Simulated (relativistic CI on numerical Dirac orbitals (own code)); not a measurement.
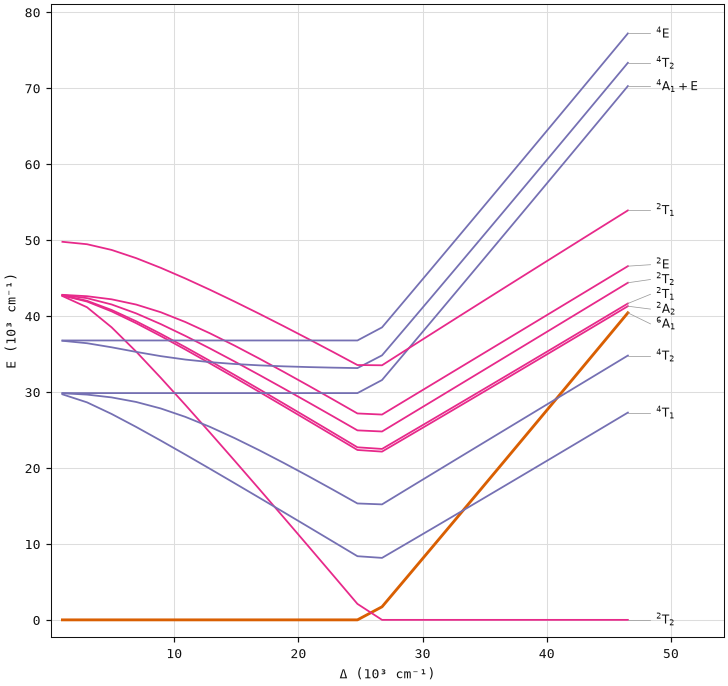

Term energies above the ground term against the cubic field splitting, with B = 990 cm⁻¹, C = 3,990 cm⁻¹. Parametric ligand-field model of a d shell (Racah B and C, crystal field, no spin-orbit coupling), computed by exact diagonalisation. Parity subscripts are left off.

For which dⁿ configuration and site is this Tanabe–Sugano diagram drawn?

Answer. d⁵ in an octahedral field (for d⁵ the octahedral and tetrahedral diagrams are the same). The ground state changes: ⁶A₁ from Δ = 990 cm⁻¹, then ²T₂ from Δ = 26,730 cm⁻¹. This is a change of spin, from S = 2.5 to S = 0.5, between Δ = 24,750 cm⁻¹ and Δ = 26,730 cm⁻¹. At Δ = 40,590 cm⁻¹ the lowest spin-allowed transitions from ²T₂ go to ²A₂ at 35,500 cm⁻¹ (282 nm), ²T₁ at 35,900 cm⁻¹ (279 nm) and ²T₂ at 38,500 cm⁻¹ (260 nm).
